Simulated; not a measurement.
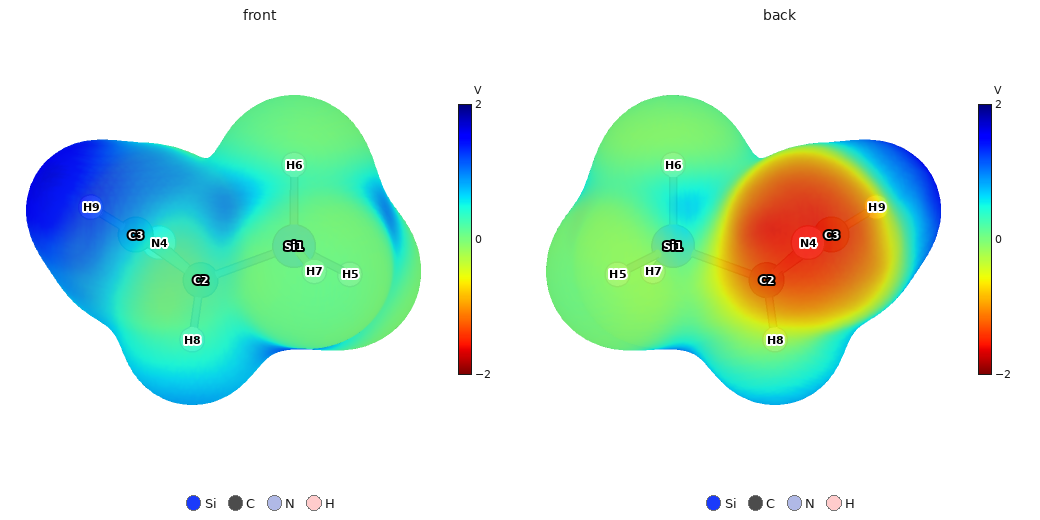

Figure. C2H5NSi (SMILES [SiH3]C1C=N1). The electrostatic potential painted on the density surface at 0.002 e/bohr³, seen from the front and from behind; the colour scale runs from red (negative) to blue (positive).

Level of theory: RKS PBE-D4/def2-SVP.

```xyz
9

Si   -0.5108    1.1789    0.1834
C     0.2163   -0.3960   -0.5698
C     0.7449   -1.5124    0.2176
N    -0.4235   -1.7882   -0.1704
H    -1.7910    1.5612   -0.5101
H    -0.7829    0.9470    1.6448
H     0.4640    2.3188    0.0344
H     0.5257   -0.3380   -1.6344
H     1.5573   -1.9715    0.8046
```

> Which sites attract a positive test charge, and which a negative one?

A positive charge is drawn to the negative regions and a negative charge to the positive ones. The most negative region (about −1.5 V) lies over N4, the most positive (about +1.6 V) over H9. N4 is a likely acceptor of a hydrogen bond.

Cost: the PBE-D4/def2-SVP relaxation behind this (9 atoms in its input) took 32 s of wall time on one thread of Arm Neoverse V1, with a peak memory of 0.15 GiB. The host was shared, so the time is rough. The program was a development build.
